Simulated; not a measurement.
# The potential step between two gates: 1T-HfSSe bilayer, AA

Two oppositely charged gates put a neutral stack in a displacement field D. The voltage between them is D/ε₀ times an electrical distance, shorter than the real one because the stack screens.

Set-up. Plane waves with PAW datasets (the program's set soft_2), PBE-D3(BJ); isolated slab, charged sheets 5 Å from the outer atoms behind model barriers, atoms held. Voltages count from the uncharged case.

| run | D/ε₀ (V/nm) | step in an electron's potential, upper less lower gate (eV) |
| --- | --- | --- |
| run 1 | −1.810 | −1.638 |
| run 2 | 0.000 | 0.000 |
| run 3 | 0.905 | 0.819 |
| run 4 | 1.810 | 1.637 |
| run 5 | 2.714 | 2.454 |
| run 6 | 3.619 | ? |

Q: Estimate the withheld value from the rows shown.

A least-squares line through the 5 rows shown has slope 0.9045 and intercept −0.0003; no row lies more than 0.001 eV off it. The size of the slope, 0.904 nm, is the electrical distance; the sheets are 1.900 nm apart, and screening reaches beyond the outer atoms. At 3.619 it gives 0.9045 × 3.619 + (−0.0003) = 3.273 eV, beyond the rows fitted. Rounding and scatter of the rows alone allow about ±0.001 eV there.

The run itself gives 3.271 eV: a miss of −0.002 eV, or 0.1 % of the value. Screening stays linear to within 1 % over this range.

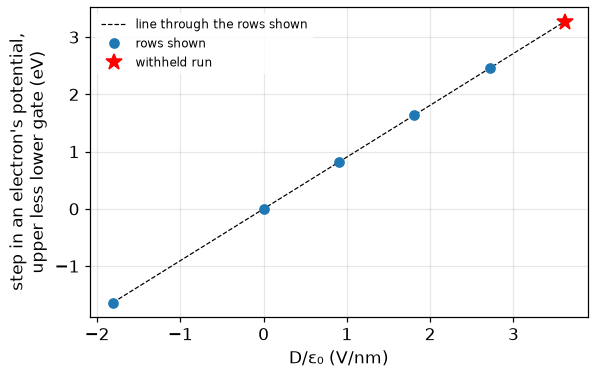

The fit and the withheld run.

**Limits.** The gates are model sheets, not atoms. Spin-orbit coupling is left out, which changes the bands of elements this heavy.

Wall times in the study that this comes from, which may hold more runs than are used here (PBE-D3(BJ), HfSeS, 6 atoms, cutoff 420 eV), all on 4 threads of Arm Neoverse V1, shared host:

| run | k-mesh | runs | wall time |
| --- | --- | --- | --- |
| cell relaxation | 12×12×1 | 1 | 2.8 min |
| SCF, bands and DOS | 24×24×1 | 3 | 2.1 to 2.5 min each |
| SCF and bands | 24×24×1 | 3 | 2.2 to 2.5 min each |
